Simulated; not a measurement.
# Quasiparticle gap of BiP (buckled honeycomb monolayer), part 2 of 2

Aim: the quasiparticle gap of BiP (buckled honeycomb monolayer), starting from PBEsol.

PBEsol, then G0W0 on it, plane waves, PAW. Known limits of the many-body steps: finite bands, screening cutoff and k mesh; no spin-orbit coupling in G0W0; screening cutoff under 40 eV in some runs; crude mesh.

So far. Step 3 (Bands along the symmetry lines): Over mesh and path the gap is 1.429 eV, from k = Γ to k = (0.300, 0.000, 0.000). The least direct gap found is 1.508 eV, at k = Γ. On the 6×6×1 mesh alone the same run gives 1.439 eV, so that mesh misses an edge of PBEsol: 1.439 − 1.429 = +0.010 eV.

In doubt: masses and optical values from hybrid runs of this build are listed as unsure (in some of the runs), which bears on the screening that GW takes from such a start.

**4. G0W0 on the 6×6×1 mesh**

G0W0 replaces the xc potential by a self-energy built once from the orbitals of the start. Levels are corrected in the window of bands that the input names, at points of the mesh.

This step: G0W0 on PBEsol, plane waves, PAW; PAW set soft_1.

input.yaml

```yaml
crystal:
  lattice:
    - [3.8173747469, 0.0, 0.0]
    - [-1.9086873734, 3.3059435066, 0.0]
    - [0.0, 0.0, 26.2]
  atoms:
    - { symbol: P, position: [0.3333333333, 0.6666666667, 0.4718319318] }
    - { symbol: Bi, position: [0.6666666667, 0.3333333333, 0.5281680682] }
  periodic: [true, true, false]
kpoints:
  mp_grid: { grid: [6, 6, 1] }
hamiltonian:
  xc: pbesol
  pseudopotentials: { kind: paw, paw: { folder: soft_1 }, xc_functional: pbe }
scf:
  occupations: { method: fixed }
  convergence: { dr2_threshold: 1.0e-10 }
gw:
  n_empty_bands: 641
  ecut_chi: 90.0
  qp_bands: [v2, c2]
  qp_kpoints: band_edges
  screening: { model: contour_deformation }
```

Run with:

```sh
dft run input.yaml --threads 4 --pin off --max-ram 17510MiB --backend cpu --events-out ev --progress --plain --runs-dir out
```

Numbers of over 12 decimals in the logs are rounded to 6 here.

What it wrote:

```text
[...]
Crystal: 2 atoms, lattice volume = 330.645 Å³
Basis set: ecut = 420 eV, 6459 PW (Γ)
Bands: 14, of which v1, the nominal top of the filled ones, is band 10 counted from 1 (9 counted from 0)
Symmetry: 6 space group operations
[...]
k-points: 7 of 36 (time reversal used)
[...]
SCF iter   1: F=—  HF=-12984.240135 eV  |F-HF|=—  |Δ(HF+E_count)|=         —  Δρ=1.36e-2  dr2=2.69e0  ethr=3.10e-3  ⟨swp⟩=7.9  Hψ=711  notcnv=0  defer=11
[...]
SCF iter  12: F=-12983.855561 eV  HF=-12983.855561 eV  |F-HF|=1.09e-11  |Δ(HF+E_count)|=  2.55e-11  Δρ=3.78e-8  dr2=2.33e-11  ethr=1.00e-12  ⟨swp⟩=2.0  Hψ=196  notcnv=0
SCF 1 converged in 12 iterations: F = -12983.855561 eV  dr2 = 2.33e-11
[...]
G₀W₀ screening: q 1/7
[... further progress lines ...]
SCF converged after 12 iterations
Free energy (F): -12983.855561 eV
[...]
Internal energy: -12983.855561 eV  (E = F + TS)
E sigma→0 (E₀):  -12983.855561 eV
Fermi energy:    -5.146236 eV
[...]
--- Band table (eV; the first three rows and the last of 7) ---
  k-point 0: bands = [... 6 lower, -12.2113, -5.6717, -5.1462, -5.1462, -3.6380, -1.5157, -1.5157, -0.9897]
  k-point 1: bands = [... 6 lower, -12.2254, -7.0698, -5.6882, -5.5538, -3.1407, -1.6062 (-1.6062°), -1.0693, -0.5148]
  k-point 2: bands = [... 6 lower, -12.8428, -8.4219, -6.4662, -5.9055, -3.7069, -1.6402, -0.8086, 0.3256]
  k-point 6: bands = [... 6 lower, -14.2204, -9.0409, -7.0376, -6.9424, -3.3568, -1.4357, -0.6863, 2.1033]
  ° read free of the cell's end (the report's vacuum.weakly_bound_levels)
--- G₀W₀: contour deformation, 7 samples at zero and on the imaginary axis and 2 off it, 36 q-points, 641 empty bands' worth ---
  eigenvalues of the whole cell's RPA ε∞ on this k-mesh (on a slab, of 1 + 4πα/V) = 1.1513, 4.3962, 4.3962; static W/v taken at q = 0 is 0.455111
  bands read: the sum over 651 bands ends inside a degenerate multiplet in 1 slot, whose members it reads at an even weight; the widest, k=0: bands 651 to 652 (counted from 1) at 1/2 each
  gw.qp_kpoints: band_edges: 7 of 7 stored k-points solved, in 1 pass; an edge of the gap read off the rows below is read off those points alone
    ik  band        ε_KS         Σx   Σc(E_QP)       V_xc       Z   E_QP_lin       E_QP  E_QP is
     0     9     -5.1462   -15.6630     0.7711   -14.4647  0.7025    -5.5810    -5.5733  root
     0    10     -5.1462   -15.6630     0.7711   -14.4647  0.7025    -5.5810    -5.5733  root
     0    11     -3.6380    -8.9847    -3.2510   -12.6641  0.7315    -3.2019    -3.2097  root
     0    12     -1.5157    -9.3259    -3.9318   -13.7473  0.6877    -1.0226    -1.0262  root
     1     9     -5.6882   -15.5541     0.9772   -14.1318  0.6994    -6.1425    -6.1333  root
     1    10     -5.5538   -13.6006     1.2177   -11.8030  0.6904    -6.1519    -6.1336  root
     1    11     -3.1407    -8.7288    -3.2812   -12.4247  0.7194    -2.7182    -2.7261  root
     1    12     -1.6062    -7.5904    -3.5917   -11.5421  0.7247    -1.2395    -1.2463  root
     2     9     -6.4662   -15.5786     1.3443   -13.7610  0.6898    -6.9518    -6.9394  root
     2    10     -5.9055   -14.6510     1.2456   -12.8824  0.6872    -6.4437    -6.4285  root
     2    11     -3.7069    -7.9725    -3.0354   -11.3365  0.7234    -3.3740    -3.3784  root
     2    12     -1.6402    -6.9029    -3.7932   -11.0410  0.7030    -1.2910    -1.2954  root
     3     9     -6.7775   -15.6044     1.4949   -13.6266  0.6852    -7.2732    -7.2604  root
     3    10     -6.6241   -14.4440     1.5352   -12.3819  0.6724    -7.1699    -7.1510  root
     3    11     -3.3918    -8.3340    -3.2852   -11.9778  0.7166    -3.0276    -3.0333  root
     3    12     -2.1734    -6.9671    -3.4742   -10.7654  0.7080    -1.8430    -1.8493  root
     4     9     -7.1045   -15.0993     1.4859   -13.1562  0.6781    -7.5738    -7.5617  root
     4    10     -5.5592   -14.4391     1.1864   -12.7090  0.6907    -6.1183    -6.1030  root
     4    11     -2.8194    -8.2279    -3.2417   -11.8251  0.7107    -2.4577    -2.4640  root
     4    12     -1.7057    -8.2607    -3.8180   -12.5044  0.7036    -1.2716    -1.2800  root
     5     9     -7.5771   -14.9929     1.9371   -12.5592  0.6597    -8.0820    -8.0737  root
     5    10     -6.2822   -14.8687     1.4288   -12.9177  0.6811    -6.8219    -6.8044  root
     5    11     -2.8659    -7.9315    -3.3080   -11.5794  0.7067    -2.5203    -2.5260  root
     5    12     -1.7986    -7.3565    -3.7268   -11.4539  0.6996    -1.4250    -1.4280  root
     6     9     -7.0376   -15.1183     1.9744   -12.6670  0.6421    -7.5360    -7.5145  root
     6    10     -6.9424   -15.0567     1.6033   -12.9192  0.6786    -7.4947    -7.4766  root
     6    11     -3.3568    -7.4131    -3.1825   -10.9353  0.7170    -3.0122    -3.0172  root
     6    12     -1.4357    -7.1348    -3.9177   -11.3693  0.6890    -1.1150    -1.1190  root
```

It took 7.2 min on 4 threads of Arm Neoverse V1, shared host; peak memory 7.3 GiB; 28 min of CPU time.

This step gave:

```yaml
bands_summed: 651
plane_waves_in_the_screening_matrix: 587
q_points_in_the_mesh: 36
g0w0_gap_over_the_corrected_points: 2.195 eV
k_of_the_valence_top: 0, 0, 0
k_of_the_conduction_bottom: 0, 0.3333, 0
starting_gap_on_the_mesh: 1.439 eV
z_at_the_valence_top: 0.7025
z_at_the_conduction_bottom: 0.7234
least_direct_g0w0_gap_over_the_corrected_points: 2.364 eV
```

Over all 7 irreducible mesh points the G0W0 gap is 2.195 eV, from k = Γ to k = (0.000, 0.333, 0.000). The PBEsol gap of this run on the mesh is 1.439 eV. The two states that bound the G0W0 gap lie that far apart at the start, so the correction of the gap is 2.195 − 1.439 = +0.756 eV.

Labels follow the order of the start: v1 is the top filled band, c1 the lowest empty one; levels that stay degenerate share a row, the window can cut a multiplet, doubted levels are not marked in this list, bands outside the window were not corrected, and the list may be a part of the corrected levels. Levels before and after the correction, in eV, zero at the valence-band top of each column:

```csv
,conduction bottom,valence top
Kohn-Sham,1.44,0.00
G0W0,2.19,0.00
```

```csv
,level,occupation,energy (eV)
Kohn-Sham,Γ v2-v1,2,0.000
Kohn-Sham,Γ c1,0,1.508
Kohn-Sham,Γ c2,0,3.631
Kohn-Sham,(0 0.333 0) v2,2,-1.320
Kohn-Sham,(0 0.333 0) v1,2,-0.759
Kohn-Sham,(0 0.333 0) c1,0,1.439
Kohn-Sham,(0 0.333 0) c2,0,3.506
G0W0,Γ v2-v1,2,0.000
G0W0,Γ c1,0,2.364
G0W0,Γ c2,0,4.547
G0W0,(0 0.333 0) v2,2,-1.366
G0W0,(0 0.333 0) v1,2,-0.855
G0W0,(0 0.333 0) c1,0,2.195
G0W0,(0 0.333 0) c2,0,4.278
```

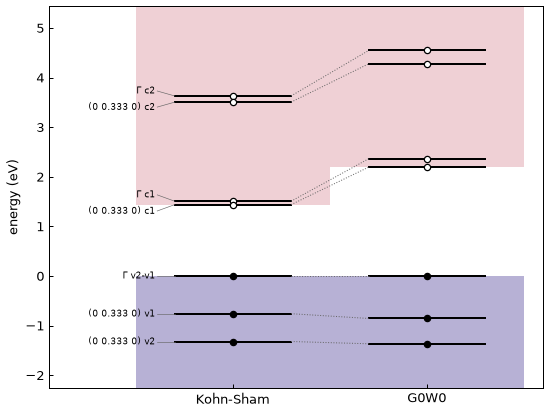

Levels before and after the correction. Shaded: valence and conduction bands. Filled marks are occupied levels, open marks empty ones.

The parts of the quasiparticle energy for the two states that bound the G0W0 gap, in eV on the run's own scale (QP = start + Σx + Σc − Vxc, with Σc at the quasiparticle energy):

```
             edge                      k  band   start       Σx      Σc      Vxc      Z      QP
      valence top                      Γ     9  −5.146  −15.663   0.771  −14.465  0.703  −5.573
conduction bottom  (0.000, 0.333, 0.000)    11  −3.707   −7.973  −3.035  −11.336  0.723  −3.378
```

**5. Spin-orbit coupling in PBEsol**

This run has two-component orbitals with spin-orbit coupling.

This step: DFT, PBEsol with spin-orbit coupling, plane waves, PAW; PAW set soft_1.

input.yaml

```yaml
crystal:
  lattice:
    - [3.8173747469, 0.0, 0.0]
    - [-1.9086873734, 3.3059435066, 0.0]
    - [0.0, 0.0, 26.2]
  atoms:
    - { symbol: P, position: [0.3333333333, 0.6666666667, 0.4718319318] }
    - { symbol: Bi, position: [0.6666666667, 0.3333333333, 0.5281680682] }
  periodic: [true, true, false]
kpoints:
  mp_grid: { grid: [9, 9, 1] }
  band_path:
    path:
      - [0, 0, 0]
      - [0.5, 0, 0]
      - [0.3333333333333, 0.3333333333333, 0]
      - [0, 0, 0]
    npoints: 10
hamiltonian:
  xc: pbesol
  pseudopotentials: { kind: paw_fr, paw: { folder: soft_1 }, xc_functional: pbe }
scf:
  occupations: { method: fixed }
  n_extra_bands: 8
magnetization:
  noncollinear: true
  spin_orbit: true
output:
  eigenvalues: true
  forces: true
  stress: true
  write_density: true
  write_potential: true
  elf: true
  volumetric_format: npy
```

What it wrote:

```text
[...]
non-collinear run that drives no moment, with spin-orbit: no starting moment large enough to seed its density (crystal.atoms[].spin), no starting occupations that ask for one, no magnetisation constraint and no magnetic field, so the semilocal B_xc is pinned to zero
Crystal: 2 atoms, lattice volume = 330.645 Å³
Basis set: ecut = 420 eV, 6459 PW (Γ), exchange–correlation on 54×54×360 points (8 copies of the dense FFT grid, shifted against one another)
Bands: 28, of which v1, the nominal top of the filled ones, is band 20 counted from 1 (19 counted from 0)
Symmetry: 6 space group operations + 6 with time reversal
[...]
k-points: 12 of 81 (time reversal used)
Projection manifold: j_resolved (fully-relativistic pseudo-atomic orbitals)
[...]
SCF iter   1: F=—  HF=-13025.039918 eV  |F-HF|=—  |Δ(HF+E_count)|=         —  Δρ=1.24e-2  dr2=2.00e0  dr2_m=0.00e0 (ungated)  ethr=3.10e-3  |M|=0.00e0 ∫|m|=0.00e0 μB  |m|>n=0.0e0 m-floor=0.0e0 τ_xc=0.0e0  β_m=0.30  ⟨swp⟩=8.0  Hψ=1869  notcnv=0  defer=47
[...]
SCF iter   9: F=-13024.735462 eV  HF=-13024.735462 eV  |F-HF|=1.77e-8  |Δ(HF+E_count)|=   1.09e-7  Δρ=2.89e-6  dr2=3.14e-8  dr2_m=0.00e0 (ungated)  ethr=5.00e-10  |M|=0.00e0 ∫|m|=0.00e0 μB  |m|>n=0.0e0 m-floor=0.0e0 τ_xc=0.0e0  ⟨swp⟩=39.1  Hψ=5506  notcnv=0
SCF 1 converged in 9 iterations: F = -13024.735462 eV  dr2 = 3.14e-8
[...]
SCF converged after 9 iterations
Magnetization: |M| = 0.0000 μB,  M = (+0.0000, +0.0000, +0.0000) μB
Absolute magnetization: 0.0000 μB (∫|m|)
  site 0: m = (+0.0000, +0.0000, +0.0000) μB, |m| = 0.0000 μB  (R = 1.09 Å)
  site 1: m = (+0.0000, +0.0000, +0.0000) μB, |m| = 0.0000 μB  (R = 1.09 Å)
Free energy (F): -13024.735462 eV
[...]
Internal energy: -13024.735462 eV  (E = F + TS)
E sigma→0 (E₀):  -13024.735462 eV
Fermi energy:    -4.944385 eV
[...]
--- Forces (eV/Å), atoms counted from 1 ---
  atom   1  P     -0.00000000     0.00000000    -0.06176974
  atom   2  Bi     0.00000000    -0.00000000     0.06178048
  max |Σ_I F_I| component: 1.07e-5 eV/Å
--- 2D stress c σ (N/m, compression-positive) ---
        0.117960      -0.000000       0.000000
       -0.000000       0.117960       0.000000
        0.000000       0.000000       0.000000
  P = ½ c Tr σ = 0.1180 N/m
--- Band table (eV; the first three rows and the last of 12) ---
  k-point 0: bands = [... 16 lower, -5.2359, -5.2359, -4.9444, -4.9444, -3.6726, -3.6726, -2.1111 (-2.1111°), -2.1111 (-2.1111°), ... 4 higher]
  k-point 1: bands = [... 16 lower, -5.8126, -5.6146, -5.2795, -5.2614, -3.0884, -3.0706, -2.3158 (-2.3158°), -1.8251 (-1.8251°), ... 4 higher]
  k-point 2: bands = [... 16 lower, -6.3257, -5.9946, -5.4957, -5.3805, -3.6056, -3.3415, -1.9174 (-1.9174°), -1.2177 (-1.2177°), ... 4 higher]
  k-point 11: bands = [... 16 lower, -7.6208, -6.8785, -6.8290, -6.6902, -3.5744, -3.1195, -1.8071, -1.1767, ... 4 higher]
  ° read free of the cell's end (the report's vacuum.weakly_bound_levels)
```

Run time: 21 s. Hardware: 4 threads; peak memory 1.1 GiB.

Numbers from this step:

- filled bands: 20
- gap: 1.065 eV
- valence top at: Γ
- conduction bottom at: k = (0.300, 0.000, 0.000)
- least direct gap: 1.272 eV
- cell height: 26.2 Å
- thickness between outer atoms: 1.476 Å
- ionisation potential (top face): 4.270 eV
- electron affinity (top face): 3.205 eV

Over mesh and path the gap is 1.065 eV, from k = Γ to k = (0.300, 0.000, 0.000). The least direct gap found is 1.272 eV, at k = Γ. On the 9×9×1 mesh alone the same run gives 1.070 eV, so that mesh misses an edge of PBEsol+SOC: 1.070 − 1.065 = +0.005 eV. PBEsol+SOC against PBEsol: 1.065 − 1.429 = −0.364 eV. The runs also differ in mesh (6×6×1 and 9×9×1), so how much of this comes from spin-orbit coupling alone is not known.

**6. The runs together**

Each gap is the least one over the points named; times are wall times on shared hosts, not benchmarks. A G0W0 time includes the run's own self-consistent start. Rows marked * are further runs, not shown as steps, whose inputs differ from the G0W0 step on the same start in the columns given; solver thresholds can differ too.

```csv
level,mesh,"files, cutoff","bands summed, screening",points,gap (eV),valence top,conduction bottom,least direct gap (eV),time
PBEsol,6×6×1,"soft_1 PAW, 420 eV",-,mesh and path,1.429,Γ,"(0.300, 0.000, 0.000)",1.508,3.1 s
PBEsol+SOC,9×9×1,"soft_1 PAW, 420 eV",-,mesh and path,1.065,Γ,"(0.300, 0.000, 0.000)",1.272,21 s
G0W0@PBEsol*,6×6×1,"soft_1 PAW, 420 eV","115, 27 eV",all 7 irreducible mesh points,1.940,Γ,"(0.000, 0.333, 0.000)",2.168,19 s
G0W0@PBEsol*,6×6×1,"soft_1 PAW, 420 eV","307, 54 eV",all 7 irreducible mesh points,2.090,Γ,"(0.000, 0.333, 0.000)",2.292,84 s
G0W0@PBEsol,6×6×1,"soft_1 PAW, 420 eV","651, 90 eV",all 7 irreducible mesh points,2.195,Γ,"(0.000, 0.333, 0.000)",2.364,7.2 min
G0W0@PBEsol*,9×9×1,"soft_1 PAW, 420 eV","307, 54 eV",10 of 12 irreducible mesh points,2.177,Γ,"(0.000, 0.333, 0.000)",2.370,4.1 min
G0W0@PBEsol*,3×3×1,"soft_1 PAW, 420 eV","307, 54 eV",all 3 irreducible mesh points,1.684,Γ,"(0.000, 0.333, 0.000)",1.891,25 s
```

**7. What came out**

```
PBEsol gap over mesh and path                      : 1.429 eV, from k = Γ to k = (0.300, 0.000, 0.000)
G0W0@PBEsol gap over all 7 irreducible mesh points : 2.195 eV, from k = Γ to k = (0.000, 0.333, 0.000)
PBEsol+SOC gap over mesh and path                  : 1.065 eV
GW settings                                        : 6×6×1 mesh, 641 empty bands, screening to 90 eV, PAW set soft_1 files
known limits                                       : finite bands, screening cutoff and k mesh; no spin-orbit coupling in G0W0; screening cutoff under 40 eV in some runs; crude mesh
```

**Reading.** Over all 7 irreducible mesh points the G0W0 gap is 2.195 eV, from k = Γ to k = (0.000, 0.333, 0.000). The PBEsol gap of this run on the mesh is 1.439 eV. The two states that bound the G0W0 gap lie that far apart at the start, so the correction of the gap is 2.195 − 1.439 = +0.756 eV. The valence state moves by −5.573 − (−5.146) = −0.427 eV and the conduction state by −3.378 − (−3.707) = +0.329 eV, on the run's own scale; with 115 bands the edge states move by +0.171 and +0.671 eV, so the split between the edges depends on the bands and cutoff. Over mesh and path, PBEsol puts the conduction bottom at k = (0.300, 0.000, 0.000), where no G0W0 correction was computed. The G0W0 gap over the whole zone is therefore not known from this run; at its settings it can only be equal to or under the 2.195 eV found, and no correction is carried over from another point. For the start itself the gap is 1.429 eV over mesh and path and 1.439 eV on the mesh of the G0W0 run. From 115 bands and 27 eV to 651 bands and 90 eV the gap moves by 2.195 − 1.940 = +0.255 eV (rung by rung 1.940, 2.090, 2.195 eV); bands and screening cutoff rise together, so their parts are not told apart. A line in one over the bands through the two highest rungs gives 2.195 + (2.195 − 2.090) × 307 / (651 − 307) = 2.289 eV, and through the pair below 2.090 + (2.090 − 1.940) × 115 / (307 − 115) = 2.180 eV. The two differ by 0.109 eV, not under the 0.030 eV asked, so the law does not hold well over these rungs and the limit is not known. With the 9×9×1 mesh in place of the 6×6×1 mesh and all else as in the G0W0@PBEsol row with 307 bands, the gap differs by 2.177 − 2.090 = +0.087 eV, and that of the start by 1.445 − 1.439 = +0.006 eV. With the 3×3×1 mesh in place of the 6×6×1 mesh and all else as in the G0W0@PBEsol row with 307 bands, the gap differs by 1.684 − 2.090 = −0.406 eV, and that of the start by 1.377 − 1.439 = −0.062 eV. G0W0 on other starts in this series, not shown as steps and not all at these settings: 2.504 eV on HSE06 (6×6×1, soft_1 PAW, 307 bands, 54 eV). PBEsol+SOC against PBEsol: 1.065 − 1.429 = −0.364 eV. The runs also differ in mesh (6×6×1 and 9×9×1), so how much of this comes from spin-orbit coupling alone is not known. What spin-orbit coupling does to the G0W0 levels was not computed, so no sum with the G0W0 gap is formed. The G0W0 runs are scalar-relativistic. G0W0 is shown with one set of atomic data (soft_1 PAW), so the error from the files is not known here. A screening cutoff under 40 eV is crude: G0W0@PBEsol with 115 bands at 27 eV. The 3×3×1 mesh is crude for this cell: the images of its supercell lie only 11 Å apart. Failed or unusable runs on PBEsol in this series, left out of the table: G0W0@PBEsol (6×6×1 mesh, soft_1 PAW files, 420 eV, 1177 empty bands) reached its time limit after 25 min.

[Paths, hosts, dates, memory and timing lines, banners, echoed tables and standing remarks are left out of the program output.]

[Logs are printed without paths, hosts, clocks, repeated set-up lines and the standing remarks that a program may print on its own settings, such as how far it seeks lower states.]

[Runs of the session that timed out or met a known fault of the program may be left out.]

[Cells called generated may have been cut or substituted from an entry of the Crystallography Open Database or the Materials Project.]

[Hosts, paths, dates, database ids (printed as entryN), source tags and the programs' standing remarks are cut or masked in the printed files.]
